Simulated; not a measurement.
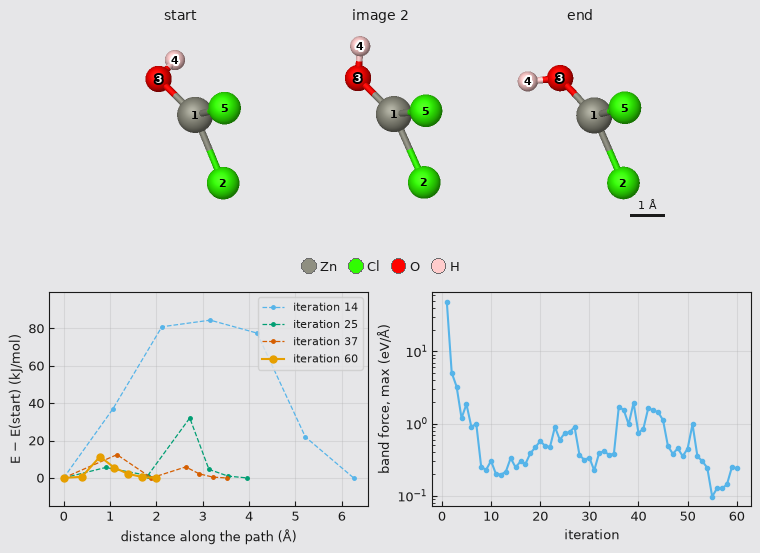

A search for the minimum-energy path of ZnHOCl$_{2}$ (multiplicity 2) by the nudged elastic band. Images are numbered from 0 (start) to 6 (end). The plot follows the band through its iterations. A ball-and-stick model, seen from a free direction.

All numbers below come from UKS PBE-D4/def2-SVP. Settings: 5 movable images; climbing image; force threshold 0.05 eV/Å; iteration limit 60; starting path through a guess of the saddle point.

Judge this run.

The result isn't final. The band hadn't converged when the run stopped after 60 iterations. The largest component of the band force went from 49 to 0.24 eV/Å. The barrier read from it is provisional: over the last two iterations the highest image moved from 8.3 kJ/mol to 11.4 kJ/mol. The first iteration put the highest image at 749.2 kJ/mol. The barrier is about 11.4 kJ/mol in both directions, with image 2 at the top; the ends have the same energy.

Cost: 6.4 min on 4 threads of Intel(R) Xeon(R) Platinum 8488C (Sapphire Rapids), with other jobs on the host, peak memory 0.24 GiB.
